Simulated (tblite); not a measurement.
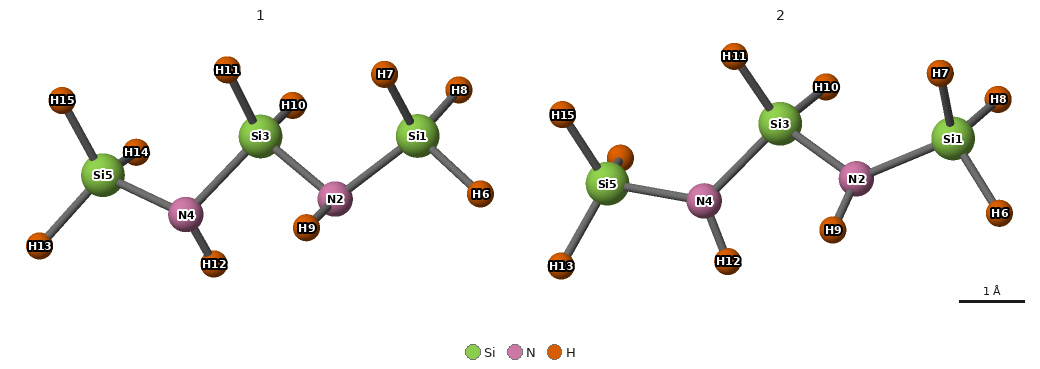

Two geometries of Si3N2H10, drawn at one scale. One is the start of a relaxation, the other its converged end. The picture is a ball-and-stick view, seen at a tilt.

Computed with GFN2-xTB geometry optimisation, gas phase in tblite. 

**Which one is relaxed?**

Structure 2 is the relaxed one. The largest moves after the best rigid fit, 0.60 Å, are those of H7 and H14. Largest moves by element: H 0.60 Å, N 0.35 Å, Si 0.31 Å. Near-neighbour distances that change, for instance: Si1–Si3 2.753 → 3.093 Å, Si3–Si5 2.762 → 3.092 Å, N2–Si3 1.674 → 1.730 Å, N4–Si5 1.694 → 1.728 Å. Among the angles between lasting bonds that change: Si1–N2–Si3 109.3° → 126.9°, Si3–N4–Si5 109.6° → 126.8°, N2–Si3–N4 96.8° → 104.9°. After 75 geometry steps the energy has fallen by 75.1 kJ/mol.

Timing: a run of the GFN2-xTB geometry optimisation behind this (15 atoms in its input) took 0.5 s on one thread of Arm Neoverse V1, with a peak memory of 0.18 GiB. The host was shared with other jobs, which can slow a run.
